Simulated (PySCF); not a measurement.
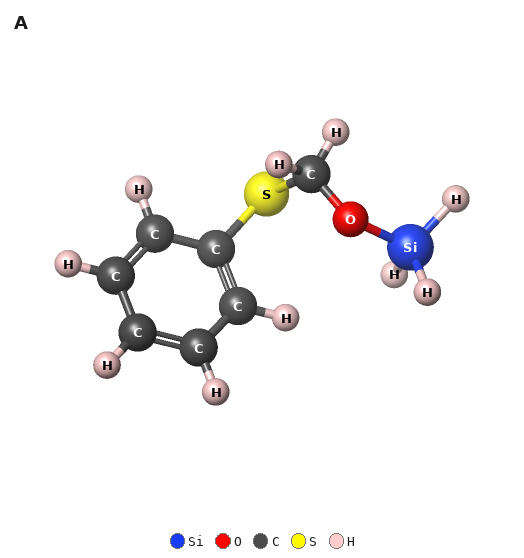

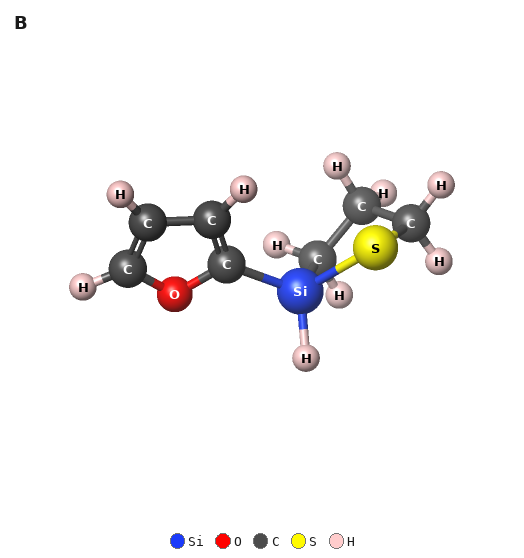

2 stationary structures of one formula. Geometries: GFN2-xTB. Electronic energies: PBE0/pcSseg-1 (PySCF 2.14.0), without zero-point energy. No frequency run is at hand to confirm each as a minimum. Each is one conformer, not always the lowest.

### How are they related?

They are constitutional isomers of C7H10OSSi: A `[SiH3]OCSc1ccccc1`, B `c1coc([Si@H]2CCCS2)c1`.

### Rank them by energy, lowest first.

B is lowest; A lies 0.475 eV above it.

The geometry is semi-empirical. Around Si such bond lengths and angles can be off by a tenth of an ångström or more and by several degrees, and values that hang on the shape move with them.

Run times: of two timed runs behind this (PBE0/pcSseg-1 NMR shielding; inputs of 20 atoms), the shorter took 92 s of wall time and the longer 1.9 min, on one thread of Arm Neoverse N1. The hosts were shared with other jobs.
